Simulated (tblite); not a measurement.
**Energy and gradient calculation, with input and output: AlH2SF3**

The run: energy and gradient calculation of AlH2SF3, SMILES [F][Al-]([F])([F])[SH2+]. Method and program: GFN1-xTB, R-SCC (tblite 0.8.0).

The geometry comes from this level: PBE0-D4/def2-TZVP.

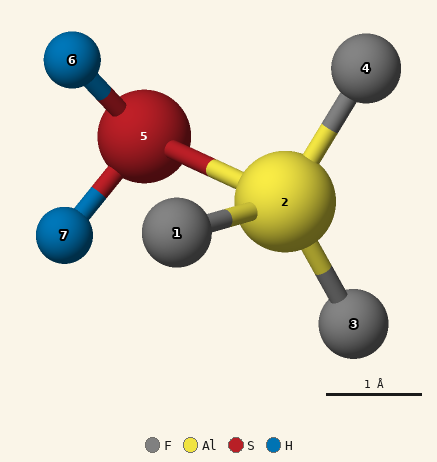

Fig. 1: The structure (ball-and-stick view, seen at a tilt; atoms are numbered from 1 in the order of the input). Sticks mark near contacts.

**Input file (job.py)**
```python
# GFN1-xTB energy and gradient
import json
import numpy as np
from tblite.interface import Calculator

symbols = ["F", "Al", "F", "F", "S", "H", "H"]
numbers = np.array([9, 13, 9, 9, 16, 1, 1])
positions = np.array([
    [-0.582800, -0.881200, 1.509400],
    [0.280700, -0.968400, 0.104600],
    [-0.412500, -1.770100, -1.157900],
    [1.924100, -0.949000, 0.228600],
    [-0.052000, 1.330700, -0.699800],
    [0.220900, 1.903000, 0.487200],
    [-1.378300, 1.335100, -0.472000],
]) / 0.52917721  # angstrom to bohr

calc = Calculator("GFN1-xTB", numbers, positions, charge=0, uhf=0)
calc.set("accuracy", 0.1)
sp = calc.singlepoint()

print(f"Energy: {sp.get('energy') * 627.5095:.8f} kcal/mol")
eps = np.atleast_2d(sp.get("orbital-energies")) * 27.211386
occ = np.atleast_2d(sp.get("orbital-occupations"))
filled = occ.sum(axis=0) if eps.shape[0] == 1 else occ[0]
homo = np.nonzero(filled > 0.5)[0].max()
print(f"HOMO {eps[0, homo]:.4f} eV")
if homo + 1 < eps.shape[1]:
    print(f"LUMO {eps[0, homo + 1]:.4f} eV, gap {eps[0, homo + 1] - eps[0, homo]:.4f} eV")
mu = sp.get("dipole") * 2.541746
print(f"|mu|: {np.linalg.norm(mu):.4f} D, components " + " ".join(f"{c:.4f}" for c in mu))
q = sp.get("charges")
g = sp.get("gradient")
print("atom     charge      dE/dx        dE/dy        dE/dz   (Eh/bohr)")
for i, s in enumerate(symbols):
    print(f"{s:<2}{i + 1:<3} {q[i]:9.4f} {g[i, 0]:12.7f} {g[i, 1]:12.7f} {g[i, 2]:12.7f}")
print(f"gradient norm {np.linalg.norm(g):.6f} Eh/bohr")
out = {k: np.asarray(sp.get(k)).tolist() for k in ("energy", "gradient", "charges", "dipole", "orbital-energies", "orbital-occupations")}
out.update(symbols=symbols, positions=(positions * 0.529177210903).tolist())
json.dump(out, open("results.json", "w"))
```

Run on 1 thread of Intel Xeon @ 2.70GHz, 189 GiB of memory available, shared host.

Command:
```bash
python job.py
```

**Output**
```
------------------------------------------------------------
  cycle        total energy    energy error   density error
------------------------------------------------------------
      1     -21.50637410592  -2.1548215E+01   5.5968466E-01
      2     -21.70618652873  -1.9981242E-01   2.6203045E-01
      3     -21.70822691140  -2.0403827E-03   8.6432056E-02
      4     -21.69489333961   1.3333572E-02   1.0042224E-01
      5     -21.71649326110  -2.1599921E-02   1.8894533E-02
      6     -21.71564498846   8.4827264E-04   2.5907454E-02
      7     -21.71727809353  -1.6331051E-03   1.9004863E-03
      8     -21.71728363512  -5.5415865E-06   1.1745515E-03
      9     -21.71728686539  -3.2302727E-06   9.8742249E-05
     10     -21.71728688903  -2.3640599E-08   4.1706940E-06
     11     -21.71728688906  -3.3956837E-11   1.7085324E-06
------------------------------------------------------------

 total:                                   0.006 sec
Energy: -13627.80383711 kcal/mol
HOMO -13.2807 eV
LUMO -7.6651 eV, gap 5.6156 eV
|mu|: 5.7426 D, components -1.8148 5.4449 -0.1930
atom     charge      dE/dx        dE/dy        dE/dz   (Eh/bohr)
F 1     -0.3599   -0.0013853    0.0013808    0.0015447
Al2      0.7078    0.0010820   -0.0130515    0.0059822
F 3     -0.3456   -0.0015911    0.0007021   -0.0034738
F 4     -0.3454    0.0029770    0.0023139   -0.0007205
S 5     -0.0551    0.0099470    0.0016310   -0.0175627
H 6      0.1992    0.0018601    0.0061297    0.0115364
H 7      0.1992   -0.0128898    0.0008940    0.0026938
gradient norm 0.031650 Eh/bohr
```

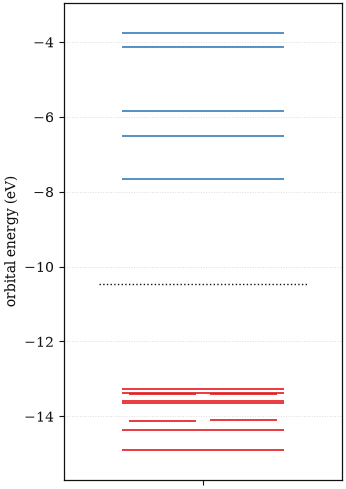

Fig. 2: Orbital energies near the frontier; the dotted line parts filled from empty levels, and levels within 0.02 eV of each other stand side by side. Highest filled −13.28 eV, lowest empty −7.67 eV, 5.61 eV apart.

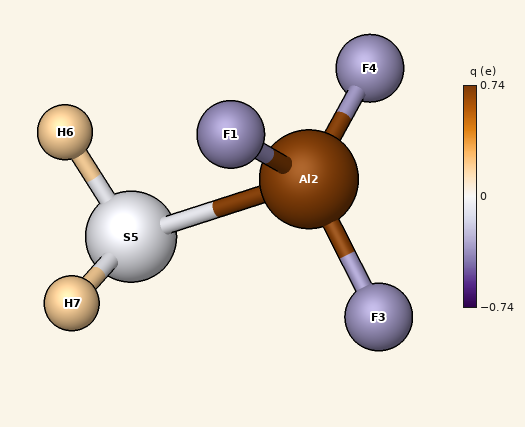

Fig. 3: Mulliken charges, as the colour of each atom (ball-and-stick view, seen at a tilt; atoms are numbered from 1 in the order of the input). By element: F −0.36 to −0.35, Al +0.71, S −0.06 and H +0.20 e.

**Summary**

| quantity | value |
| --- | --- |
| outcome | converged |
| total energy | −21.717287 hartree |
| basis functions | 34 |
| largest force | 1.041 eV/Å |
| HOMO | −13.28 eV |
| LUMO | −7.67 eV |
| dipole moment | 5.74 D |
| peak memory | 0.067 GiB |

Cost: the tblite run behind this (7 atoms in its input) needed 0.23 s (wall time) on one thread of Intel Xeon at 2.7 GHz. The machine was shared with other jobs.
